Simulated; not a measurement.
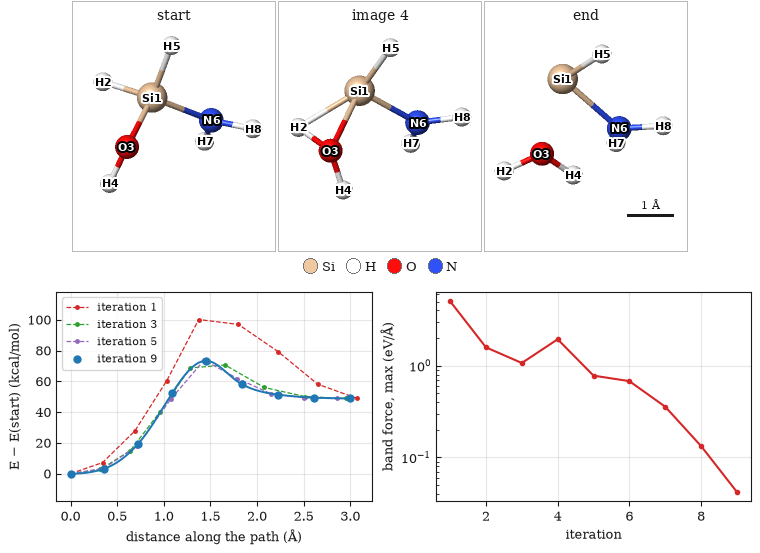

NEB run on SiNH₅O. Images are numbered from 0 (start) to 8 (end). The plot follows the band through its iterations. A ball-and-stick model, seen from a free direction.

Theory: RKS PBE0-D4/def2-SVP. Set-up: 7 movable images; climbing image; force threshold 0.05 eV/Å; iteration limit 60; starting path through a guess of the saddle point.

### How did the profile develop, and is the result final?

The result is final at these settings. The band converged in 9 iterations. The largest component of the band force went from 5 to 0.042 eV/Å. The climbing image converged on the top of the path. Its vibrational analysis gives one imaginary mode (1450i cm⁻¹), as a transition state must have. The first iteration put the highest image at 100.2 kcal/mol. Forward barrier 73.4 kcal/mol, backward barrier 24.5 kcal/mol, with image 4 at the top; the reaction energy is +48.9 kcal/mol.

Cost: 69 s on 1 thread of Intel(R) Xeon(R) 6975P-C (Granite Rapids), on a shared host, peak memory 0.14 GiB.
